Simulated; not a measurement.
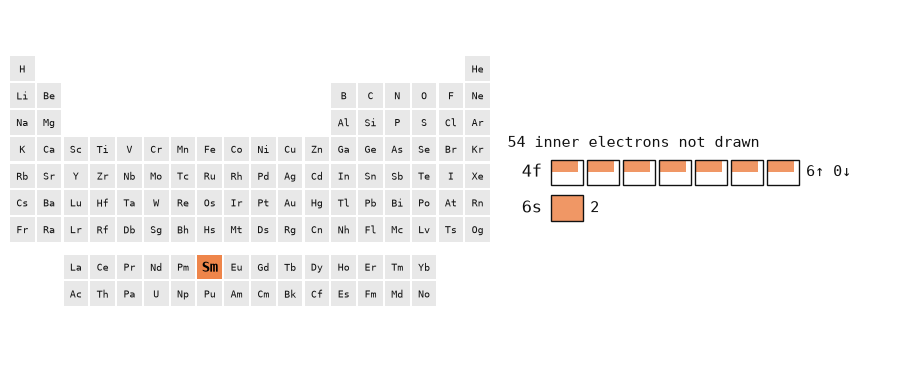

Fig. 1: Left, the place of samarium in the periodic table; right, the outer shells as the input fills them: a box for each of the 2l + 1 orbitals, shaded by the share of the shell that is filled, up spin in the upper half and down spin in the lower, with the electron count at the right.

## Run report: Sm, atomic calculation

- system: Sm, configuration [Xe] 4f6 4f0 6s2.
- method: scalar-relativistic Kohn-Sham, SCAN, spin-polarised, spherical densities, finite nucleus (a radial solver)

**Input**
```
Z 62
configuration [Xe] 4f6 4f0 6s2
relativity scalar-relativistic
functional scan,scan
spin polarised
nucleus finite rms 5.0819 fm
c 137.035999084
```

Energies in input and log are in hartree, lengths in bohr (the nuclear radius in fm).

**Log**
```
4f      2   0.0000          -0.44714908
Etot 2.4161026502157553e+40
Ekin -3.0133415075725145e+40
Encl -3.3112846263740782e+22
Eh 5.429444157788411e+40
Exc -1.4139271590237976e+27
err 6.360784328900625e+29
it 8
```

**Outcome**

```tsv
quantity	value
outcome	not converged
total energy	24161026502157552613195586109166447493120.0000 hartree
kinetic energy	−30133415075725144685495444799579083505664.0000 hartree
electron–nucleus energy	−33112846263740782346240.0000 hartree
Hartree energy	54294441577884109324048340795621587812352.0000 hartree
exchange–correlation energy	−1413927159023797624561991680.0000 hartree
SCF iterations	8
hardware	1 CPU thread, shared host
```

**What went wrong**

The run did not meet its convergence test in 8 iterations, so its last values are not results.

Cost: the run behind this lasted 0.35 s of wall time on one thread (processor not recorded).
